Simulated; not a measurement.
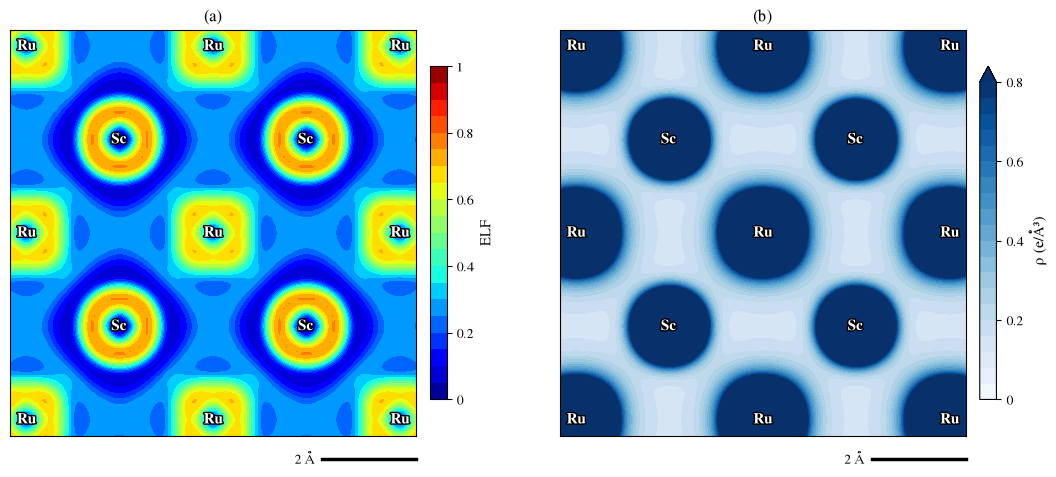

*ScRu$_{3}$. (a) electron localisation function; (b) valence charge density (pseudo) on the (001) plane of the conventional cell.*

Space group Pm-3m; built by placing these elements on a known structure type; computed pressure about −7 GPa in this cell; computed without spin polarisation.

These are results of an electronic-structure code, DFT, PAW plane waves, PBE, not measurements.

**Read the bonding off the picture.**

- The section cuts through Ru and Sc sites.
- Sc–Ru (2.81 Å): ρ is about 0.25 e/Å³ halfway; the ELF is about 0.25 at the midpoint (no shared electron pair shows on this line).
- Between the atoms the lowest density in this plane is 0.14 e/Å³.
- The features right at Ru and Sc lie inside the PAW spheres, where the map follows smoothed inner orbitals and isn't to be read closely.

**Which way does charge flow, and how much by Bader's partition?**

Electrons move from Sc towards Ru. Bader charges: Ru −0.49 and Sc +1.47 e.

The run behind this (4 atoms in its input) took 7.2 s of wall time on 2 threads of Intel Xeon 6975P-C (Granite Rapids). The host was shared, so the time is rough. The program was a development build.
